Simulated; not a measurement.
# BePd3: a trial structure relaxed

Aim: relax BePd3 from this start, A15 type (Pm-3n, No. 223), and see where it ends.

Computed with an electronic-structure code (DFT PBE, scalar-relativistic, plane waves, PAW, unless a step's input says otherwise).

### Step 1. Starting point

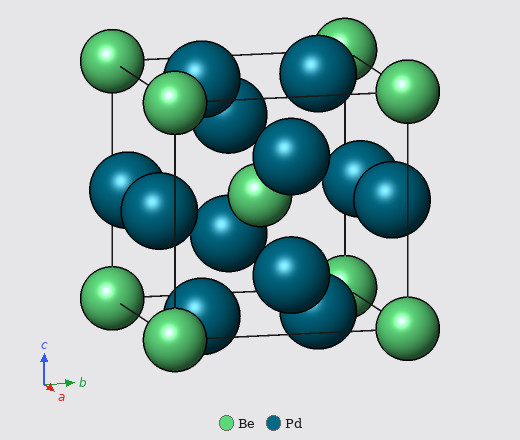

Start, viewed slightly off an axis; beryllium green, palladium blue. Atoms on the faces are drawn again on the opposite ones.

Coordinates:

```cif
data_structure
_symmetry_space_group_name_H-M 'Pm-3n'
_symmetry_Int_Tables_number 223
_cell_length_a 4.7481
_cell_length_b 4.7481
_cell_length_c 4.7481
_cell_angle_alpha 90.000
_cell_angle_beta 90.000
_cell_angle_gamma 90.000
_cell_volume 107.04
loop_
_atom_site_label
_atom_site_type_symbol
_atom_site_symmetry_multiplicity
_atom_site_Wyckoff_symbol
_atom_site_fract_x
_atom_site_fract_y
_atom_site_fract_z
_atom_site_occupancy
Be1 Be 2 a 0.00000 0.00000 0.00000 1
Pd1 Pd 6 c 0.00000 0.50000 0.25000 1
```

### Step 2. A first look at the start

Input file input.yaml:

```yaml
crystal:
  lattice:
    - [4.7480825876, 0.0, 0.0]
    - [0.0, 4.7480825876, 0.0]
    - [0.0, 0.0, 4.7480825876]
  atoms:
    - { symbol: Be, position: [0.0, 0.0, 0.0] }
    - { symbol: Be, position: [0.5, 0.5, 0.5] }
    - { symbol: Pd, position: [0.0, 0.5, 0.25] }
    - { symbol: Pd, position: [0.0, 0.5, 0.75] }
    - { symbol: Pd, position: [0.25, 0.0, 0.5] }
    - { symbol: Pd, position: [0.75, 0.0, 0.5] }
    - { symbol: Pd, position: [0.5, 0.75, 0.0] }
    - { symbol: Pd, position: [0.5, 0.25, 0.0] }
basis:
  ecutwfc: 420
kpoints:
  mp_grid: { grid: [4, 4, 4] }
hamiltonian:
  xc: pbe
scf:
  occupations: { method: gaussian, width: 0.1 }
  lower_state_search: "off"
output:
  forces: true
  stress: true
  eigenvalues: true
```

Run with:

```
$ dft run input.yaml --threads 1 --pin off --max-ram 2560MiB --backend cpu --events-out ev --progress --plain --runs-dir out
```

Standard output (excerpt; [...] marks lines left out):

```text
Warning: RAYON_NUM_THREADS=1 ignored (pool sized by the plan → 1); use --threads N
[...]
Pseudopotentials: kind: paw
Pseudopotential: Be, paw, valence charge 2, recommended cutoff 420 eV (normal), Be.paw
Pseudopotential: Pd, paw, valence charge 18, recommended cutoff 420 eV (normal), Pd.paw
Functional definition: PBE
[...]
Crystal: 8 atoms, lattice volume = 107.042 Å³
Basis set: ecut = 420 eV, 2103 PW (Γ), exchange–correlation on 64×64×64 points (8 copies of the dense FFT grid, shifted against one another)
Bands: 68, of which v1, the nominal top of the filled ones, is band 56 counted from 1 (55 counted from 0)
Symmetry: 48 space group operations
Space group: Pm-3n (ITA 223), of the structure as read, at distance tolerance 4.7e-5 Å
[...]
Entropy (-TS):   -0.027704 eV (-3.463 meV/atom)
Fermi energy:    17.709754 eV
[...]
--- Forces (eV/Å), atoms counted from 1 ---
  atom   1  Be    -0.00000000     0.00000000     0.00000000
  atom   2  Be    -0.00000000     0.00000000     0.00000000
  atom   3  Pd     0.00000000     0.00000000    -0.00000000
  atom   4  Pd     0.00000000     0.00000000     0.00000000
  atom   5  Pd     0.00000000     0.00000000     0.00000000
  atom   6  Pd     0.00000000    -0.00000000     0.00000000
  atom   7  Pd    -0.00000000     0.00000000     0.00000000
  atom   8  Pd     0.00000000    -0.00000000     0.00000000
[...]
--- Stress (GPa, compression-positive) ---
       12.868716      -0.000000       0.000000
       -0.000000      12.868716      -0.000000
        0.000000       0.000000      12.868716
  P = ⅓ Tr σ = 12.8687 GPa (128.687 kbar)
--- Band table (eV; the first three rows and the last of 10) ---
[...]
```

Run time: 3.9 s. Hardware: 1 thread of Arm Neoverse V2, shared host; peak memory 0.36 GiB.

Read-out: pressure 12.9 GPa, largest force 0.00 eV/Å, gap on this mesh none (metal). With stress or forces this large, a rough relaxation on a coarse mesh goes ahead of the careful one.

(Continued in part 2 of 4.)
